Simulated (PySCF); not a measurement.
## Geometry relaxation, with input and output: C7H13PSi (part 1 of 2)

- system: C7H13PSi
- method: PBE0-D3(BJ)/def2-SVP geometry optimisation, gas phase (PySCF 2.14.0)

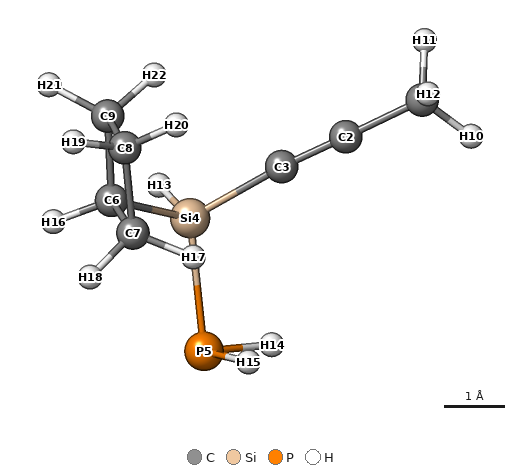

Figure 1. The structure as given in the input (ball-and-stick view, seen at a tilt; atoms are numbered from 1 in the order of the input). Bond lengths as drawn: C–C 1.21 to 1.54 Å, C–H 1.07 to 1.12 Å, C–Si 1.81 to 1.94 Å, H–P 1.37 to 1.38 Å, H–Si 1.47 Å and P–Si 2.24 Å.

### Input file
```
{"job": {"xc": "PBE0", "basis": "def2-SVP", "d3": "d3bj", "grid": 1, "shake": 0.01, "kind": "geom"}, "charge": 0, "multiplicity": 1}
C      3.279300     1.499140    -1.091840
C      2.276030     0.523170    -0.726730
C      1.444020    -0.312800    -0.441360
Si     0.284530    -1.601430     0.092280
P      0.627740    -2.334460     2.185940
C     -1.508730    -0.866230     0.025090
C     -1.788010     0.328660     0.949010
C     -2.186210     1.172430    -0.277700
C     -1.839690     0.004570    -1.180090
H      4.170790     1.377570    -0.511030
H      3.482540     1.437060    -2.148590
H      2.876190     2.524180    -0.890410
H      0.355560    -2.747310    -0.819850
H      1.973570    -2.479900     2.009710
H      0.791360    -1.078180     2.740480
H     -2.237910    -1.654440     0.174070
H     -0.923630     0.728860     1.473190
H     -2.600840     0.171070     1.681200
H     -3.257920     1.430110    -0.290230
H     -1.632820     2.073090    -0.418600
H     -2.673150    -0.371260    -1.822700
H     -0.977810     0.180460    -1.854440
```

The first line tells a small driver script what to run in PySCF; the rest is the geometry in Å.

Launched with:
```bash
OMP_NUM_THREADS=1 python <driver script> task.json out
```

### What the program printed
```
step   0  E = -904.38249470  max force = 0.031801
step   1  E = -904.39134399  max force = 0.006471
step   2  E = -904.39175794  max force = 0.001871
step   3  E = -904.39182102  max force = 0.000839
step   4  E = -904.39187333  max force = 0.001309
step   5  E = -904.39191739  max force = 0.001260
step   6  E = -904.39196827  max force = 0.001068
step   7  E = -904.39203901  max force = 0.001379
step   8  E = -904.39210775  max force = 0.002322
step   9  E = -904.39220084  max force = 0.002166
step  10  E = -904.39237581  max force = 0.001267
step  11  E = -904.39242377  max force = 0.000730
step  12  E = -904.39249049  max force = 0.000970
step  13  E = -904.39252894  max force = 0.001109
step  14  E = -904.39255210  max force = 0.000676
step  15  E = -904.39256154  max force = 0.000371
optimisation converged
```

### Trajectory as extended XYZ (Å, eV, eV/Å), 16 frames, from step=0 to step=15
```
22
Properties=species:S:1:pos:R:3:forces:R:3 step=0 energy=-24609.50117
C     3.2793    1.4991   -1.0918   -1.5509   0.9091   0.3305
C     2.2760    0.5232   -0.7267    0.3920   0.2455  -0.1338
C     1.4440   -0.3128   -0.4414   -0.1635  -0.3381   0.2100
Si    0.2845   -1.6014    0.0923   -1.4309   0.6247   0.1043
P     0.6277   -2.3345    2.1859   -1.3848  -0.8608   0.0171
C    -1.5087   -0.8662    0.0251    1.1200  -0.4665   0.3531
C    -1.7880    0.3287    0.9490   -0.4860   0.3018   0.1981
C    -2.1862    1.1724   -0.2777   -1.0934  -0.5274   0.5470
C    -1.8397    0.0046   -1.1801   -0.0437  -0.3092  -1.6353
H     4.1708    1.3776   -0.5110    0.9650  -0.1475   0.4398
H     3.4825    1.4371   -2.1486    0.3740  -0.0359  -0.7498
H     2.8762    2.5242   -0.8904    0.2995  -0.4467  -0.1158
H     0.3556   -2.7473   -0.8198    0.1523  -0.4492  -0.3006
H     1.9736   -2.4799    2.0097    1.5369  -0.3110  -0.1932
H     0.7914   -1.0782    2.7405   -0.0188   1.0235   0.3701
H    -2.2379   -1.6544    0.1741   -0.2445  -0.5961   0.0886
H    -0.9236    0.7289    1.4732    0.4004   0.1147   0.3218
H    -2.6008    0.1711    1.6812    0.2055   0.0042  -0.0405
H    -3.2579    1.4301   -0.2902    0.0621   0.0383  -0.0166
H    -1.6328    2.0731   -0.4186    0.7022   0.9899  -0.2049
H    -2.6732   -0.3713   -1.8227    0.3807   0.1598   0.3116
H    -0.9778    0.1805   -1.8544   -0.1742   0.0770   0.0987
22
Properties=species:S:1:pos:R:3:forces:R:3 step=1 energy=-24609.74198
C     3.2774    1.3856   -0.9947    0.2206  -0.0209  -0.0416
C     2.2845    0.3896   -0.6463    0.0374   0.0089   0.0462
C     1.4559   -0.4538   -0.3471    0.0354   0.0023  -0.0329
Si    0.1640   -1.6650    0.1001   -0.0992   0.0414  -0.0413
P     0.4624   -2.4899    2.1953    0.2811   0.1760   0.0677
C    -1.5038   -0.7826   -0.0103    0.0048  -0.2273   0.0516
C    -1.7219    0.4616    0.8920    0.0386  -0.0055   0.0554
C    -2.1764    1.2682   -0.3395    0.1996   0.2255  -0.0479
C    -1.7725    0.0994   -1.2603   -0.0428  -0.0237   0.0751
H     4.2101    1.2438   -0.4156   -0.1519  -0.0077  -0.1071
H     3.5294    1.3317   -2.0685    0.0034   0.0091   0.0995
H     2.9095    2.4000   -0.7864   -0.0357   0.0708   0.0066
H     0.2467   -2.8304   -0.8400   -0.0350   0.0681   0.0307
H     1.8881   -2.6618    2.0319   -0.3328   0.0408   0.0104
H     0.6034   -1.1768    2.7698   -0.0200  -0.1934  -0.0819
H    -2.2957   -1.5382    0.1388    0.0241   0.0665  -0.0069
H    -0.8023    0.8548    1.3571    0.0029  -0.0321  -0.0562
H    -2.4683    0.3352    1.6888   -0.0138  -0.0049   0.0344
H    -3.2520    1.4901   -0.3502   -0.0648  -0.0142   0.0056
H    -1.6316    2.2168   -0.5085   -0.1290  -0.1799   0.0147
H    -2.5486   -0.2749   -1.9423   -0.0227  -0.0113  -0.0231
H    -0.8725    0.3113   -1.8516    0.0998   0.0115  -0.0593
22
Properties=species:S:1:pos:R:3:forces:R:3 step=2 energy=-24609.75324
C     3.2965    1.3892   -0.9895    0.0209   0.0238  -0.0020
C     2.2959    0.3962   -0.6466   -0.0039  -0.0139   0.0302
C     1.4609   -0.4443   -0.3534    0.0049   0.0053  -0.0232
Si    0.1600   -1.6541    0.0930    0.0363   0.0277  -0.0028
P     0.4438   -2.4752    2.1903    0.0367   0.0329  -0.0008
C    -1.5049   -0.7875   -0.0069   -0.0396  -0.0962   0.0081
C    -1.7084    0.4605    0.8921   -0.0258   0.0122   0.0230
C    -2.1807    1.2607   -0.3388    0.0528   0.0638  -0.0107
C    -1.7858    0.0874   -1.2584   -0.0096  -0.0022   0.0025
H     4.2210    1.2365   -0.4099   -0.0131  -0.0059  -0.0098
H     3.5554    1.3383   -2.0589   -0.0003  -0.0039   0.0066
H     2.9327    2.4075   -0.7791   -0.0032  -0.0135  -0.0022
H     0.2330   -2.8158   -0.8459    0.0021   0.0093  -0.0108
H     1.8543   -2.6515    2.0230   -0.0511  -0.0059   0.0125
H     0.5900   -1.1707    2.7597   -0.0024  -0.0211  -0.0089
H    -2.2946   -1.5404    0.1536   -0.0006   0.0160   0.0070
H    -0.7788    0.8518    1.3360    0.0154  -0.0040  -0.0293
H    -2.4414    0.3387    1.7034    0.0114   0.0123   0.0053
H    -3.2592    1.4784   -0.3356   -0.0051  -0.0294   0.0016
H    -1.6452    2.2049   -0.5224   -0.0301  -0.0107   0.0051
H    -2.5696   -0.2920   -1.9306    0.0060   0.0085  -0.0067
H    -0.8890    0.2961   -1.8624   -0.0017  -0.0049   0.0052
22
Properties=species:S:1:pos:R:3:forces:R:3 step=3 energy=-24609.75496
C     3.3099    1.3886   -0.9805   -0.0198   0.0075  -0.0004
C     2.3040    0.3981   -0.6444    0.0055  -0.0044   0.0169
C     1.4646   -0.4402   -0.3580   -0.0246  -0.0017  -0.0149
Si    0.1610   -1.6487    0.0862    0.0307   0.0077   0.0036
P     0.4375   -2.4681    2.1848   -0.0432  -0.0070  -0.0113
C    -1.5074   -0.7892   -0.0051   -0.0210  -0.0187  -0.0039
C    -1.6981    0.4663    0.8879   -0.0238   0.0074   0.0037
C    -2.1891    1.2579   -0.3416    0.0155  -0.0055   0.0002
C    -1.8027    0.0792   -1.2583   -0.0045   0.0002  -0.0027
H     4.2306    1.2288   -0.3987    0.0159  -0.0020   0.0106
H     3.5728    1.3402   -2.0485    0.0001  -0.0037  -0.0109
H     2.9485    2.4070   -0.7677    0.0021  -0.0071  -0.0004
H     0.2316   -2.8086   -0.8543    0.0101   0.0008  -0.0121
H     1.8433   -2.6547    2.0240    0.0326  -0.0132   0.0052
H     0.5884   -1.1657    2.7522    0.0045   0.0206   0.0081
H    -2.2950   -1.5406    0.1688   -0.0044   0.0034   0.0146
H    -0.7597    0.8601    1.3104    0.0127  -0.0019  -0.0157
H    -2.4170    0.3520    1.7127    0.0123   0.0118   0.0075
H    -3.2690    1.4683   -0.3249    0.0007  -0.0247   0.0004
H    -1.6625    2.2028   -0.5385   -0.0041   0.0285  -0.0003
H    -2.5931   -0.3041   -1.9203    0.0057   0.0069  -0.0076
H    -0.9126    0.2851   -1.8735   -0.0032  -0.0049   0.0094
22
Properties=species:S:1:pos:R:3:forces:R:3 step=4 energy=-24609.75638
C     3.3242    1.3870   -0.9660   -0.0360  -0.0090  -0.0009
C     2.3112    0.3999   -0.6404    0.0125   0.0024   0.0050
C     1.4658   -0.4360   -0.3647   -0.0293   0.0056  -0.0089
Si    0.1612   -1.6433    0.0769    0.0099  -0.0281   0.0106
P     0.4280   -2.4615    2.1768   -0.0673  -0.0263  -0.0098
C    -1.5103   -0.7891   -0.0013    0.0063   0.0479  -0.0131
C    -1.6788    0.4794    0.8797   -0.0179  -0.0016  -0.0147
C    -2.2001    1.2543   -0.3479   -0.0022  -0.0391   0.0068
C    -1.8258    0.0670   -1.2584   -0.0085  -0.0053  -0.0044
H     4.2409    1.2179   -0.3809    0.0219   0.0024   0.0155
H     3.5918    1.3428   -2.0329    0.0006  -0.0009  -0.0139
H     2.9665    2.4057   -0.7490    0.0061  -0.0009   0.0006
H     0.2297   -2.8007   -0.8670    0.0129  -0.0023  -0.0069
H     1.8310   -2.6668    2.0271    0.0610  -0.0101  -0.0017
H     0.5889   -1.1602    2.7422    0.0084   0.0312   0.0116
H    -2.2954   -1.5367    0.1962   -0.0090  -0.0010   0.0164
H    -0.7271    0.8771    1.2673    0.0064  -0.0001  -0.0043
H    -2.3740    0.3795    1.7262    0.0110   0.0082   0.0091
H    -3.2819    1.4519   -0.3105    0.0024  -0.0144   0.0004
H    -1.6884    2.2022   -0.5660    0.0036   0.0395  -0.0041
H    -2.6258   -0.3227   -1.9051    0.0064   0.0029  -0.0082
H    -0.9456    0.2670   -1.8897    0.0008  -0.0008   0.0149
22
Properties=species:S:1:pos:R:3:forces:R:3 step=5 energy=-24609.75758
C     3.3334    1.3842   -0.9526   -0.0253  -0.0141  -0.0020
C     2.3149    0.3998   -0.6360    0.0110   0.0033  -0.0027
C     1.4643   -0.4339   -0.3700   -0.0159   0.0109  -0.0020
Si    0.1603   -1.6410    0.0703   -0.0157  -0.0432   0.0139
P     0.4201   -2.4603    2.1705   -0.0390  -0.0235  -0.0024
C    -1.5118   -0.7854    0.0041    0.0340   0.0648  -0.0138
C    -1.6582    0.4968    0.8700   -0.0124  -0.0085  -0.0186
C    -2.2109    1.2518   -0.3558   -0.0015  -0.0324   0.0066
C    -1.8452    0.0560   -1.2581   -0.0193  -0.0130  -0.0043
H     4.2475    1.2075   -0.3651    0.0126   0.0037   0.0090
H     3.6041    1.3443   -2.0191    0.0007   0.0010  -0.0076
H     2.9795    2.4030   -0.7310    0.0051   0.0033   0.0006
H     0.2270   -2.7959   -0.8772    0.0083  -0.0014  -0.0007
H     1.8220   -2.6844    2.0285    0.0391  -0.0021  -0.0056
H     0.5942   -1.1593    2.7344    0.0065   0.0187   0.0067
H    -2.2956   -1.5273    0.2268   -0.0127   0.0037   0.0105
H    -0.6946    0.8990    1.2221    0.0019   0.0015  -0.0007
H    -2.3284    0.4128    1.7381    0.0082   0.0034   0.0089
H    -3.2945    1.4342   -0.2982    0.0006  -0.0061   0.0021
H    -1.7167    2.2043   -0.5954   -0.0017   0.0256  -0.0052
H    -2.6523   -0.3413   -1.8912    0.0080  -0.0012  -0.0098
H    -0.9732    0.2499   -1.9024    0.0077   0.0059   0.0170
22
Properties=species:S:1:pos:R:3:forces:R:3 step=6 energy=-24609.75896
C     3.3399    1.3787   -0.9413   -0.0025  -0.0096  -0.0017
C     2.3170    0.3972   -0.6314    0.0035   0.0014  -0.0087
C     1.4616   -0.4341   -0.3733    0.0048   0.0089   0.0073
Si    0.1580   -1.6407    0.0675   -0.0344  -0.0361   0.0128
P     0.4148   -2.4638    2.1665    0.0074  -0.0106   0.0054
C    -1.5115   -0.7776    0.0115    0.0549   0.0449  -0.0077
C    -1.6377    0.5189    0.8592   -0.0096  -0.0111  -0.0106
C    -2.2245    1.2500   -0.3646    0.0046  -0.0060   0.0016
C    -1.8608    0.0467   -1.2572   -0.0312  -0.0178  -0.0028
H     4.2530    1.1957   -0.3533   -0.0012   0.0025  -0.0013
H     3.6118    1.3432   -2.0079    0.0002   0.0015   0.0011
H     2.9906    2.3981   -0.7148    0.0012   0.0043  -0.0002
H     0.2219   -2.7930   -0.8835   -0.0006  -0.0001   0.0040
H     1.8157   -2.7063    2.0257    0.0008   0.0063  -0.0073
H     0.6058   -1.1639    2.7299    0.0011  -0.0010  -0.0001
H    -2.2955   -1.5113    0.2597   -0.0165   0.0122  -0.0003
H    -0.6641    0.9278    1.1745   -0.0003   0.0023  -0.0042
H    -2.2814    0.4513    1.7485    0.0055  -0.0009   0.0073
H    -3.3100    1.4126   -0.2872   -0.0022  -0.0020   0.0045
H    -1.7533    2.2092   -0.6261   -0.0095   0.0032  -0.0041
H    -2.6708   -0.3611   -1.8799    0.0104  -0.0043  -0.0120
H    -0.9945    0.2372   -1.9099    0.0136   0.0121   0.0168
22
Properties=species:S:1:pos:R:3:forces:R:3 step=7 energy=-24609.76089
C     3.3506    1.3662   -0.9294    0.0272   0.0010   0.0008
C     2.3216    0.3899   -0.6251   -0.0092  -0.0007  -0.0165
C     1.4590   -0.4364   -0.3748    0.0302  -0.0018   0.0215
Si    0.1538   -1.6401    0.0688   -0.0456  -0.0096   0.0057
P     0.4121   -2.4717    2.1642    0.0619   0.0070   0.0120
C    -1.5093   -0.7615    0.0238    0.0709  -0.0008   0.0047
C    -1.6123    0.5546    0.8430   -0.0113  -0.0099   0.0070
C    -2.2514    1.2472   -0.3762    0.0105   0.0314  -0.0079
C    -1.8792    0.0367   -1.2548   -0.0426  -0.0179   0.0006
H     4.2635    1.1744   -0.3426   -0.0166  -0.0004  -0.0129
H     3.6218    1.3356   -1.9966   -0.0007   0.0009   0.0103
H     3.0094    2.3868   -0.6961   -0.0044   0.0030  -0.0017
H     0.2103   -2.7888   -0.8872   -0.0132   0.0002   0.0082
H     1.8100   -2.7383    2.0154   -0.0433   0.0150  -0.0063
H     0.6298   -1.1748    2.7281   -0.0071  -0.0228  -0.0072
H    -2.2950   -1.4816    0.3059   -0.0205   0.0219  -0.0161
H    -0.6284    0.9767    1.1045   -0.0011   0.0022  -0.0138
H    -2.2168    0.5087    1.7610    0.0037  -0.0043   0.0051
H    -3.3393    1.3738   -0.2706   -0.0050  -0.0022   0.0072
H    -1.8215    2.2182   -0.6676   -0.0154  -0.0230  -0.0009
H    -2.6859   -0.3903   -1.8688    0.0134  -0.0068  -0.0147
H    -1.0171    0.2294   -1.9123    0.0182   0.0175   0.0150
22
Properties=species:S:1:pos:R:3:forces:R:3 step=8 energy=-24609.76276
C     3.3776    1.3370   -0.9151    0.0608   0.0153   0.0059
C     2.3360    0.3731   -0.6155   -0.0284  -0.0027  -0.0287
C     1.4598   -0.4413   -0.3739    0.0598  -0.0212   0.0419
Si    0.1467   -1.6345    0.0766   -0.0439   0.0381  -0.0113
P     0.4140   -2.4829    2.1641    0.1194   0.0259   0.0151
C    -1.5034   -0.7284    0.0453    0.0827  -0.0664   0.0250
C    -1.5784    0.6187    0.8133   -0.0194  -0.0057   0.0374
C    -2.3117    1.2391   -0.3905    0.0156   0.0766  -0.0267
C    -1.9076    0.0249   -1.2486   -0.0540  -0.0108   0.0070
H     4.2903    1.1286   -0.3326   -0.0326  -0.0043  -0.0249
H     3.6449    1.3118   -1.9836   -0.0020  -0.0006   0.0188
H     3.0529    2.3608   -0.6720   -0.0111   0.0000  -0.0041
H     0.1855   -2.7780   -0.8867   -0.0301  -0.0014   0.0126
H     1.8036   -2.7877    1.9911   -0.0884   0.0253  -0.0013
H     0.6783   -1.1944    2.7301   -0.0182  -0.0445  -0.0143
H    -2.2921   -1.4235    0.3793   -0.0257   0.0289  -0.0375
H    -0.5853    1.0673    0.9789   -0.0027  -0.0011  -0.0274
H    -2.1117    0.6078    1.7757    0.0022  -0.0068   0.0021
H    -3.3997    1.2917   -0.2336   -0.0069  -0.0069   0.0091
H    -1.9671    2.2302   -0.7278   -0.0126  -0.0508   0.0065
H    -2.6975   -0.4407   -1.8565    0.0150  -0.0081  -0.0164
H    -1.0491    0.2351   -1.9055    0.0205   0.0212   0.0110
```

Timing: the PBE0-D3(BJ)/def2-SVP geometry optimisation behind this (22 atoms in its input) needed 15 min of wall time on one thread of Intel Xeon at 2.5 GHz, with a peak memory of 0.88 GiB. The host was shared with other jobs, which can slow a run.
